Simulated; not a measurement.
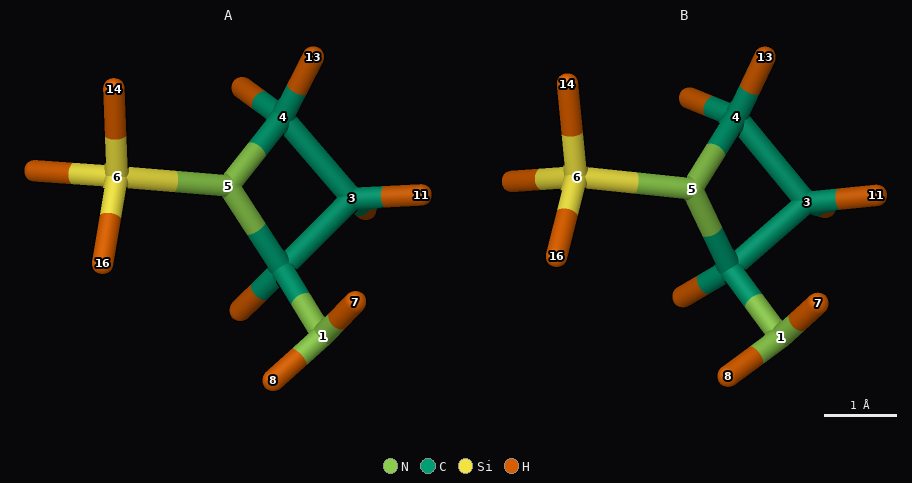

Two geometries of C3H10N2Si, drawn at one scale. One is the start of a relaxation, the other its converged end. The picture is a stick view, seen at a tilt.

These are results of an electronic-structure code, RHF/def2-SVP, not measurements. Settings: no spin polarisation; force threshold 0.015 eV/Å; at most 40 steps.

Which of the two is the end point?

Structure A is the relaxed one. The run was meant to prepare an end point of a later path (inversion) calculation, from a guessed geometry; whether the relaxed structure still is that end point isn't judged here. After 9 accepted moves (10 points after the start) the energy has fallen by 21.6 kcal/mol. Largest force component: 4.8 eV/Å at the start, 0.0037 eV/Å at the end. The line search rejected the trial step at point 4 of the run, counted from 0. The largest move after the best rigid fit is that of an H atom, 0.38 Å. By element the largest moves are H 0.38 Å, N 0.23 Å, C 0.12 Å, Si 0.06 Å. Some distances before and after: C–N 1.556 → 1.460 Å, H–N 1.053 → 1.004 Å, C–H 1.050 → 1.095 Å, C–H 1.125 → 1.090 Å. Bond angles that change, for instance: N–C–C 105.5° → 116.6°, N–C–H 117.2° → 107.3°, C–N–Si 122.3° → 131.0°.

The run behind this (16 atoms in its input) took 33 s on 2 threads of Arm Neoverse V1, with a peak memory of 0.37 GiB. Command: `dft run input.yaml --threads 2 --pin off --max-ram 3072MiB --backend cpu --events-out ev --progress --plain --runs-dir out`. The host was shared, and the program was a development build.
